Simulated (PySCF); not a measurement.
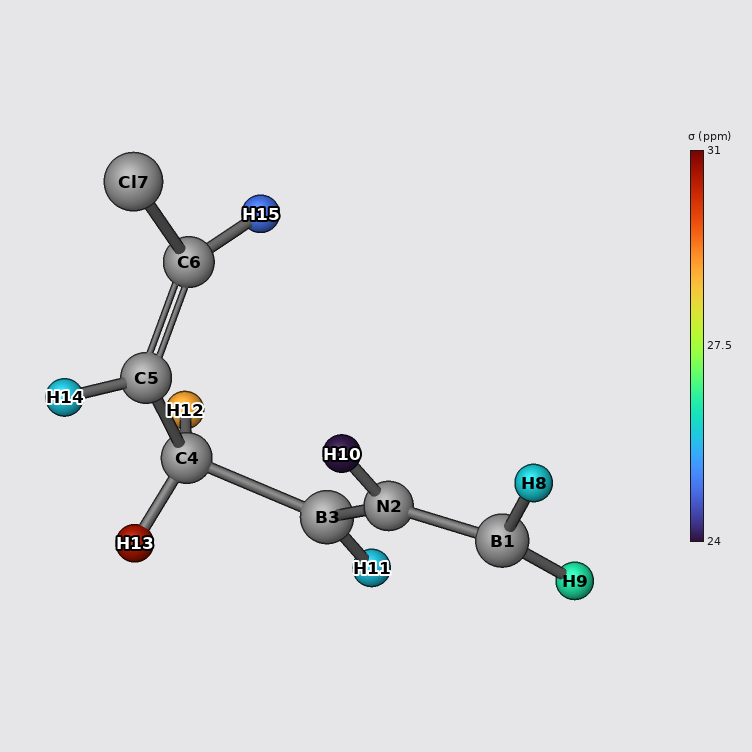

Atoms are coloured by their isotropic NMR shieldings (H only, the others grey). Geometry: a frame of a GFN2-xTB molecular-dynamics simulation, not a minimum. Properties computed with GIAO PBE0/pcSseg-1 NMR shielding, non-relativistic, gas phase (PySCF 2.14.0).

List the isotropic NMR shieldings of the H atoms.

```csv
atom,σ (ppm)
H8,25.99
H9,26.48
H10,24.06
H11,25.89
H12,28.86
H13,30.54
H14,25.89
H15,25.01
```

Time and hardware: the PBE0/pcSseg-1 NMR shielding run behind this (15 atoms in its input) took 56 s of wall time on one thread (processor not recorded).
